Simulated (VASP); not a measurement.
## 1T-PtSe2 monolayer: strain energy against biaxial strain, fitted and tested on a withheld row

System: 1T-PtSe2 monolayer, 1 Pt and 2 Se in the cell. From the study “1T-PtSe2 monolayer under biaxial strain”.

Method: monolayer under biaxial strain, PBE + D3(BJ); plane waves and PAW (VASP 6.6.1). Gaps are read on mesh and path and are too small at this level. The small cell can't ripple under compression.

Gaps on mesh and path; the strain energy is without spin-orbit coupling.

The table, with one value held back:

| biaxial strain (%) | strain energy (J/m²) |
| --- | --- |
| -4 | 0.1616 |
| -3 | 0.0917 |
| -2 | 0.0419 |
| -1 | 0.0113 |
| 0 | 0.0000 |
| 1 | 0.0072 |
| 2 | ? |
| 3 | 0.0756 |
| 4 | 0.1353 |

**Question.** Choose a law, fit it, and give the withheld strain energy (biaxial strain = 2 %).

**Law.** The elastic energy of a sheet is quadratic in the strain, with a cubic term for the softening under tension; a small linear term takes up residual stress. In symbols, E = c1 ε + c2 ε² + c3 ε³, with strain energy in J/m².

**Fit.** Least squares on 7 rows gives c1 = -0.197877, c2 = 92.829 and c3 = -81.3952.

| biaxial strain (%) | ε | computed | fit | computed − fit |
| --- | --- | --- | --- | --- |
| -4 | -0.04 | 0.1616 | 0.16165 | -0.00005 |
| -3 | -0.03 | 0.0917 | 0.09168 | 0.00002 |
| -2 | -0.02 | 0.0419 | 0.04174 | 0.00016 |
| -1 | -0.01 | 0.0113 | 0.01134 | -0.00004 |
| 1 | 0.01 | 0.0072 | 0.00722 | -0.00002 |
| 3 | 0.03 | 0.0756 | 0.07541 | 0.00019 |
| 4 | 0.04 | 0.1353 | 0.13540 | -0.00010 |

The quadratic coefficient is 92.8 N/m.

**Prediction.** At biaxial strain = 2 %, ε = 0.02, so the law predicts 0.03252 J/m². The computed value is 0.0327 J/m², 0.00018 above the prediction (0.5 % of it). The row lies between fitted rows, so this is an interpolation. The miss is 1.7 times the rms residual of the fit, 0.00010.

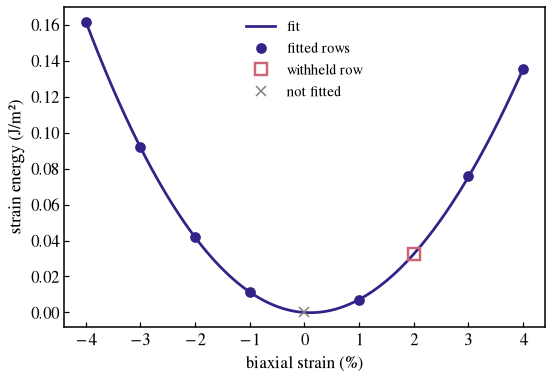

The rows, the fitted law and the withheld row.

Measured cost of this study's runs, whether or not they are used above (VASP, PtSe2, 3 atoms, k-mesh 9×9×1, cutoff 350 eV), all on 4 MPI ranks of AMD EPYC 7R43 (Zen 3), shared host:

| run | level | runs | wall time |
| --- | --- | --- | --- |
| cell relaxation | PBE+D3(BJ) | 2 | 10 to 26 s each |
| SCF and bands | PBE+D3(BJ) | 1 | 21 s |
| relaxation of atoms | PBE+D3(BJ) | 9 | 10 to 22 s each |
| SCF and bands | PBE+D3(BJ), spin-orbit | 9 | 63 to 84 s each |

[Hosts, paths, dates, database ids (printed as entryN), source tags and the programs' standing remarks are cut or masked in the printed files.]

[Runs that stopped without an error message from VASP are left out.]

[In band tables of VASP the shares of atoms and orbitals are scaled to a sum of 1 inside the atoms' spheres.]
